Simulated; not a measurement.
# SiGeW3: what a guessed cell relaxes into, part 2 of 2

The task: take a trial cell of SiGeW3 to zero force and stress.

DFT PBE, scalar-relativistic, plane waves, PAW. Earlier steps stand in the parts before.

## (4) Final relaxation

The end of the coarse run is made exact in the group found at a tolerance of 0.06 Å and reduced to its primitive cell.

Contents of input.yaml:

```yaml
crystal:
  lattice:
    - [4.5775836018, 0.0, 0.0]
    - [0.0, 4.5775836018, 0.0]
    - [0.0, 0.0, 4.5775836018]
  atoms:
    - { symbol: Si, position: [0.5, 0.5, 0.5] }
    - { symbol: Ge, position: [0.0, 0.0, 0.0] }
    - { symbol: W, position: [0.5, 0.0, 0.0] }
    - { symbol: W, position: [0.0, 0.5, 0.0] }
    - { symbol: W, position: [0.0, 0.0, 0.5] }
basis:
  ecutwfc: 420
kpoints:
  mp_grid: { grid: [8, 8, 8] }
hamiltonian:
  xc: pbe
scf:
  occupations: { method: gaussian, width: 0.1 }
output:
  forces: true
  stress: true
  eigenvalues: true
  write_density: true
  write_potential: true
  elf: true
  volumetric_format: npy
relax:
  adjacent_minimum: "off"
  f_tol: 0.01
  max_steps: 80
  cell: { stress_tol: 0.05 }
```

On the command line:

```console
dft run input.yaml --threads 1 --pin off --max-ram 2560MiB --backend cpu --events-out ev --progress --plain --runs-dir out
```

Output:

```text
Warning: RAYON_NUM_THREADS=1 ignored (pool sized by the plan → 1); use --threads N
Engine: dft, aarch64-unknown-linux-gnu
Pseudopotentials: kind: paw
Pseudopotential: Si, paw, valence charge 4, recommended cutoff 420 eV (normal), Si.paw
Pseudopotential: Ge, paw, valence charge 14, recommended cutoff 420 eV (normal), Ge.paw
Pseudopotential: W, paw, valence charge 14, recommended cutoff 420 eV (normal), W.paw
Functional definition: PBE
  parameter kappa = 0.804
  parameter beta = 0.06672455060314922
  exchange = pbe_x(kappa = kappa, mu = beta*pi^2/3)
  correlation = pbe_c(beta = beta)
Crystal: 5 atoms, lattice volume = 95.920 Å³
Basis set: ecut = 420 eV, 1863 PW (Γ), exchange–correlation on 64×64×64 points (8 copies of the dense FFT grid, shifted against one another)
Bands: 36, of which v1, the nominal top of the filled ones, is band 30 counted from 1 (29 counted from 0)
Symmetry: 48 space group operations
Space group: Pm-3m (ITA 221), of the structure as read, at distance tolerance 4.6e-5 Å
k-points: 35 of 512
Non-local potential: Si, projectors of the file, l = 0: 2, l = 1: 2, l = 2: 2
Non-local potential: Ge, projectors of the file, l = 0: 2, l = 1: 2, l = 2: 3, l = 3: 1
Non-local potential: W, projectors of the file, l = 0: 3, l = 1: 2, l = 2: 2, l = 3: 1
PAW form: soft (Blöchl's): semilocal exchange-correlation on the pseudo side does not see the compensation charge
PAW one-centre angular grid: Si, 110 points (default); XC on 64 Gauss nodes
PAW one-centre angular grid: Ge, 590 points (default); XC on 64 Gauss nodes
PAW one-centre angular grid: W, 590 points (default); XC on 64 Gauss nodes
Initial density: superposition of atomic densities (neutral atoms: chi_scale 0, normalization atom), corrected by the library's trained network
Initial wavefunctions: pseudopotential atomic-orbital guess
Functional: x = pbe(κ = 0.804, μ = 0.2195149727645171), c = pbe(β = 0.06672455060314922)
SCF iter   1: F=—  HF=-36075.632618 eV  |F-HF|=—  |Δ(HF+E_count)|=         —  Δρ=9.72e-3  dr2=8.62e-2  ethr=1.77e-3  ⟨swp⟩=5.4  Hψ=5067  notcnv=0
preconditioner: auto → Kerker (q_TF=auto, 2.523 Å⁻¹)  [metal: Δε(μ)=0.002 eV  Ē_g=4.807 eV  σ=0.100 eV  W_gap=0.01  n_scr=26 (ndim 8)  ℏωp=19.3 eV  f_vac=0.000  D(μ)=4.52/eV (n_scr^D=32)]
SCF iter   2: F=—  HF=-36075.617352 eV  |F-HF|=—  |Δ(HF+E_count)|=   1.53e-2  Δρ=5.04e-3  dr2=2.45e-2  ethr=1.44e-4  ⟨swp⟩=1.0  Hψ=1541  notcnv=0
SCF iter   3: F=—  HF=-36075.612688 eV  |F-HF|=—  |Δ(HF+E_count)|=   4.66e-3  Δρ=7.44e-4  dr2=5.55e-4  ethr=4.08e-5  ⟨swp⟩=2.1  Hψ=1609  notcnv=0
SCF iter   4: F=—  HF=-36075.612556 eV  |F-HF|=—  |Δ(HF+E_count)|=   1.32e-4  Δρ=3.26e-4  dr2=7.94e-5  ethr=9.25e-7  ⟨swp⟩=2.0  Hψ=1843  notcnv=0
SCF iter   5: F=—  HF=-36075.612503 eV  |F-HF|=—  |Δ(HF+E_count)|=   5.35e-5  Δρ=7.92e-5  dr2=4.82e-6  ethr=1.32e-7  ⟨swp⟩=2.0  Hψ=1764  notcnv=0
SCF iter   6: F=—  HF=-36075.612516 eV  |F-HF|=—  |Δ(HF+E_count)|=   1.30e-5  Δρ=1.48e-5  dr2=1.29e-7  ethr=8.03e-9  ⟨swp⟩=2.0  Hψ=1865  notcnv=0
SCF iter   7: F=-36075.612516 eV  HF=-36075.612516 eV  |F-HF|=1.24e-10  |Δ(HF+E_count)|=   2.57e-8  Δρ=2.51e-6  dr2=4.86e-9  ethr=1.67e-10  ⟨swp⟩=11.6  Hψ=8442  notcnv=0
SCF 1 converged in 7 iterations: F = -36075.612516 eV  dr2 = 4.86e-9
relax step   1: F+E_penalty+E_count = -36075.61251578 eV  Δ(F+E_penalty+E_count) = +0.000e0 eV  max|allowed force component| = 1.653e-29 eV/Å  Δτ_max = 0.0000 Å  P = -0.006 GPa  Ω = 95.920 Å³  (7 SCF iters, dr2 threshold 1.00e-7 eV, accepted)
Initial density: handed on by an earlier stage of this run
Initial wavefunctions: pseudopotential atomic-orbital guess (no wavefunctions were taken with the density)
iter 1 solved again at ethr=4.16e-9 eV; its pass at ethr=3.10e-3 eV (dr2=2.50e-6 eV) is discarded
SCF iter   1: F=—  HF=-36075.612503 eV  |F-HF|=—  |Δ(HF+E_count)|=         —  Δρ=2.98e-6  dr2=9.50e-9  ethr=4.16e-9  ⟨swp⟩=4.1  Hψ=9148  notcnv=0
preconditioner: auto → Kerker (q_TF=auto, 2.523 Å⁻¹)  [metal: Δε(μ)=0.011 eV  Ē_g=4.796 eV  σ=0.100 eV  W_gap=0.06  n_scr=26 (ndim 8)  ℏωp=19.3 eV  f_vac=0.000  D(μ)=4.73/eV (n_scr^D=32)]
SCF iter   2: F=—  HF=-36075.612516 eV  |F-HF|=—  |Δ(HF+E_count)|=   1.33e-5  Δρ=1.73e-6  dr2=2.10e-9  ethr=1.58e-11  ⟨swp⟩=2.2  Hψ=2240  notcnv=0
SCF iter   3: F=—  HF=-36075.612516 eV  |F-HF|=—  |Δ(HF+E_count)|=  2.55e-10  Δρ=9.78e-7  dr2=7.58e-10  ethr=3.50e-12  ⟨swp⟩=1.0  Hψ=1260  notcnv=0
SCF iter   4: F=—  HF=-36075.612516 eV  |F-HF|=—  |Δ(HF+E_count)|=  1.82e-10  Δρ=3.60e-7  dr2=8.15e-11  ethr=1.26e-12  ⟨swp⟩=2.0  Hψ=1685  notcnv=0
iter 5 did not close the SCF: its close was put off for the readings that it lacked (scf_convergence_deferred on its scf_iter line)
SCF iter   5: F=-36075.612516 eV  HF=-36075.612516 eV  |F-HF|=0.00e0  |Δ(HF+E_count)|=  8.73e-11  Δρ=8.98e-8  dr2=7.14e-12  ethr=1.00e-12  ⟨swp⟩=2.0  Hψ=1435  notcnv=0
SCF iter   6: F=-36075.612516 eV  HF=-36075.612516 eV  |F-HF|=2.18e-11  |Δ(HF+E_count)|=    0.00e0  Δρ=1.48e-8  dr2=2.47e-13  ethr=1.00e-12  ⟨swp⟩=4.0  Hψ=5034  notcnv=0
SCF 2 converged in 6 iterations: F = -36075.612516 eV  dr2 = 2.47e-13
relax step   2: F+E_penalty+E_count = -36075.61251578 eV  Δ(F+E_penalty+E_count) = -8.367e-10 eV  max|allowed force component| = 1.299e-29 eV/Å  Δτ_max = 0.0000 Å  P = -0.006 GPa  Ω = 95.920 Å³  stress off target by 6.43e-3 GPa  SCF on the basis re-selected at this cell (its energy is not comparable with the rows above)  (6 SCF iters)
basis re-selected at this cell: Δ(F+E_penalty+E_count) = -8.367e-10 eV, ΔP = -0.000 GPa vs the last step (what re-selecting the basis moved, of the pressure what is left beyond the Pulay correction that the steps carried, after the strain that the cell walked since its last selection, with what the two solves' SCF thresholds leave and, on support functions, any second-order correction that the steps lacked; it is no measure of the basis error at this ecutwfc). This SCF's stress stands 6.43e-3 GPa from its target on what of the cell is left free (relax.cell.stress_tol is 5.00e-2 GPa) and its largest allowed force component is 1.30e-29 eV/Å (relax.f_tol is 1.00e-2 eV/Å): within both
SCF converged after 6 iterations
Free energy (F): -36075.612516 eV
Harris-Foulkes:  -36075.612516 eV  (|F-HF|=2.18e-11)
Internal energy: -36075.588868 eV  (E = F + TS)
E sigma→0 (E₀):  -36075.600692 eV
Entropy (-TS):   -0.023648 eV (-4.730 meV/atom)
Fermi energy:    14.277667 eV
--- Per-component energies (eV) ---
  E_band       = -617.819593
  E_kinetic    = 1497.065953
  E_local      = -6152.490319  (includes V_loc(G=0)·N_el)
  E_nonlocal   = 452.046404
  E_hartree    = 2549.161141
  E_xc         = -926.232381
  E_vxc        = -820.714641  (∫ρ·V_xc dr)
  E_paw        = -28221.012062  (= ΣΔE_a)
  E_vpaw       = -692.049411  (= ΣTr[D̂ρ^β])
  E_aug_tail   = 0.000138  (compensation charges beyond the density's cutoff)
  E_ewald      = -5274.127741
  E_smearing   = -0.023648  (= −TS)
  E_closure    = -0.000000  (closes the sum)
  Σ components = -36075.612516   (vs F -36075.612516, Δ=0.00e0)
--- Forces (eV/Å), atoms counted from 1 ---
  atom   1  Si     0.00000000    -0.00000000     0.00000000
  atom   2  Ge    -0.00000000     0.00000000     0.00000000
  atom   3  W      0.00000000    -0.00000000     0.00000000
  atom   4  W      0.00000000    -0.00000000    -0.00000000
  atom   5  W      0.00000000     0.00000000    -0.00000000
  max |Σ_I F_I| component: 4.09e-29 eV/Å
--- Stress (GPa, compression-positive) ---
       -0.006429       0.000000       0.000000
        0.000000      -0.006429       0.000000
        0.000000       0.000000      -0.006429
  P = ⅓ Tr σ = -0.0064 GPa (-0.064 kbar)
--- Band table (eV; the first three rows and the last of 35) ---
  k-point 0: bands = ["-59.9210", "-59.9014", "-59.9014", "-24.3239", "-24.3239", "-24.3239", "-24.1300", "-24.1300", "-24.1300", "-24.0772", "-24.0772", "-24.0772", "-10.1370", "-10.1370", "-9.9830", "-9.9830", "-9.9830", "1.9840", "6.0078", "11.1376", "11.1376", "11.1376", "11.4392", "11.4392", "12.1263", "12.1263", "12.1263", "14.5116", "14.5779", "14.5779", "14.5779", "14.9060", "14.9060", "15.5024", "15.5024", "15.5024"]
  k-point 1: bands = ["-59.9203", "-59.9020", "-59.9014", "-24.3194", "-24.3194", "-24.3193", "-24.1314", "-24.1314", "-24.1303", "-24.0879", "-24.0806", "-24.0806", "-10.1370", "-10.1217", "-9.9830", "-9.9812", "-9.9812", "2.1098", "6.0733", "10.8549", "11.1237", "11.1237", "11.1787", "11.5781", "12.0051", "12.0051", "12.1929", "13.5653", "14.4839", "14.5425", "14.5425", "14.9166", "14.9326", "15.7092", "15.7092", "16.6459"]
  k-point 2: bands = ["-59.9184", "-59.9037", "-59.9014", "-24.3076", "-24.3076", "-24.3059", "-24.1362", "-24.1362", "-24.1310", "-24.1160", "-24.0883", "-24.0883", "-10.1370", "-10.0848", "-9.9829", "-9.9768", "-9.9768", "2.4552", "6.2173", "9.9005", "11.1004", "11.1004", "11.2862", "11.5190", "11.7419", "11.7419", "11.9751", "13.0489", "14.2531", "14.4328", "14.4328", "14.9415", "15.1033", "16.0726", "16.2749", "16.2749"]
  k-point 34: bands = ["-59.9074", "-59.9074", "-59.9074", "-24.4941", "-24.2419", "-24.2419", "-24.2419", "-24.1641", "-24.1641", "-24.0567", "-24.0567", "-24.0567", "-9.9734", "-9.9734", "-9.9585", "-9.9585", "-9.9585", "5.9696", "6.8032", "7.6290", "7.6290", "7.6290", "11.8582", "11.8582", "11.8582", "13.0813", "13.0813", "13.0813", "13.2501", "13.2501", "13.2501", "14.9473", "15.2466", "15.2466", "16.6645", "16.6645"]
--- Relaxed structure (1 steps of the walk, 1 accepted, 1 SCFs on fresh bases) ---
  F+E_penalty+E_count = -36075.61251578 eV   max|allowed force component| = 1.299e-29 eV/Å   (the final SCF, on the basis selected at the relaxed cell)
  cell:  # Å, volume = 95.9199 Å³
    - [4.5775836018, 0.0, 0.0]
    - [0.0, 4.5775836018, 0.0]
    - [0.0, 0.0, 4.5775836018]
  atoms:
    - { symbol: Si, position: [0.5, 0.5, 0.5] }
    - { symbol: Ge, position: [0.0, 0.0, 0.0] }
    - { symbol: W, position: [0.5, 0.0, 0.0] }
    - { symbol: W, position: [0.0, 0.5, 0.0] }
    - { symbol: W, position: [0.0, 0.0, 0.5] }
```

Wall time 12 s (1 thread of Arm Neoverse V2, shared host); peak memory 0.42 GiB.

Relaxation path:

| step | E - E(step 1) (eV/cell) | largest force component (eV/Å) | pressure (GPa) | volume (Å³) |
| --- | --- | --- | --- | --- |
| 1 | 0.0000 | 0.0000 | -0.01 | 95.92 |
| 2 | 0.0000 | 0.0000 | -0.01 | 95.92 |

Step 1 is the start. Step 2 repeats the geometry before it on a plane-wave basis chosen anew for that cell, so its energy need not be comparable with the rows above.

|  | before | after | change |
| --- | --- | --- | --- |
| a (Å) | 4.578 | 4.578 | 0.0 % |
| b (Å) | 4.578 | 4.578 | 0.0 % |
| c (Å) | 4.578 | 4.578 | 0.0 % |
| volume (Å³/atom) | 19.18 | 19.18 | 0.0 % |
| shortest distance (Å) | 2.289 | 2.289 | 0.0 % |
| space group (0.01 Å) | Pm-3m | Pm-3m | same |

Forces and stress were held to the start's 48 operations: a distortion of lower symmetry was not tested.

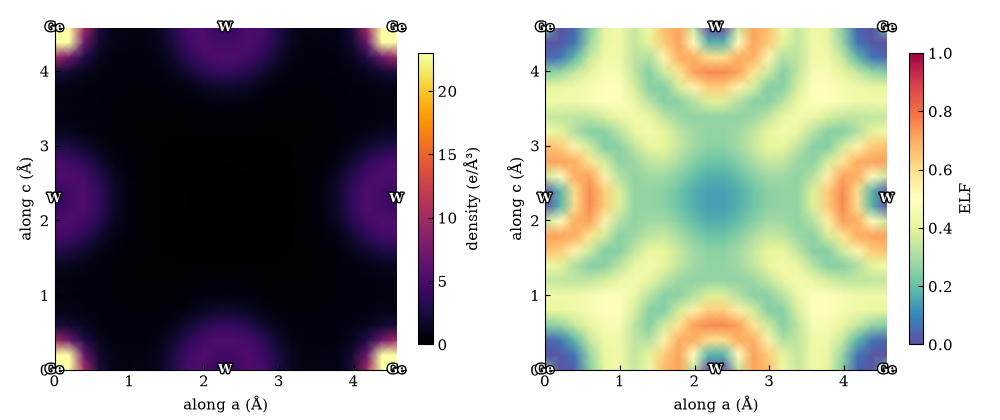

Density (left) and ELF (right) in a lattice plane of the grid's cell (edges 4.58 and 4.58 Å, at 0.000 of the third edge), which holds Ge and W. Only atoms in the plane are labelled; the density scale stops at 23.00 e/Å³. Both are smooth fields of the valence electrons: close to the nuclei they are not physical.

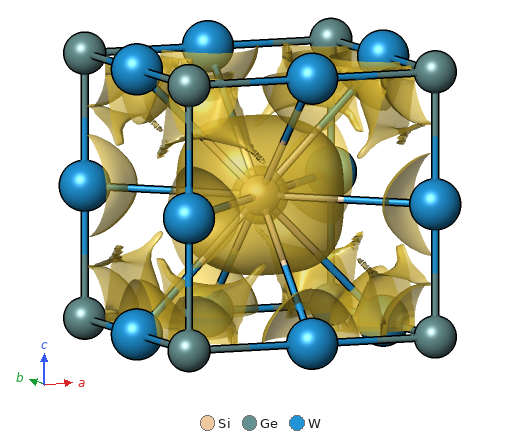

Surface of ELF = 0.45, drawn in one cell.

Maxima of ELF outside the ion cores: 0.75 in the shell around Si, 1.0 Å from Si; 0.51 beside Ge, off the lines to its neighbours, 1.2 Å from Ge.

## (5) Summary of results

What follows sums up all 2 parts. Changes of volume or cell count from the first structure of part 1.

| quantity | value |
| --- | --- |
| symmetry at the end (tolerance 0.05 Å) | space group Pm-3m (No. 221) |
| conventional cell | a = 4.578 Å, b = 4.578 Å, c = 4.578 Å, α = 90.00°, β = 90.00°, γ = 90.00° |
| volume | 19.18 Å³/atom |
| energy over the elements | +1.93 eV/atom |
| gap on the mesh | none (metal) |

The space group Pm-3m (No. 221) is kept, and the volume per atom grows by 0.8 % from the first guess. The formation energy is positive, so the separate elements lie lower. No finished test with a distortion of lower symmetry is shown, so the end may be a saddle point. Spin-orbit coupling is left out for W.
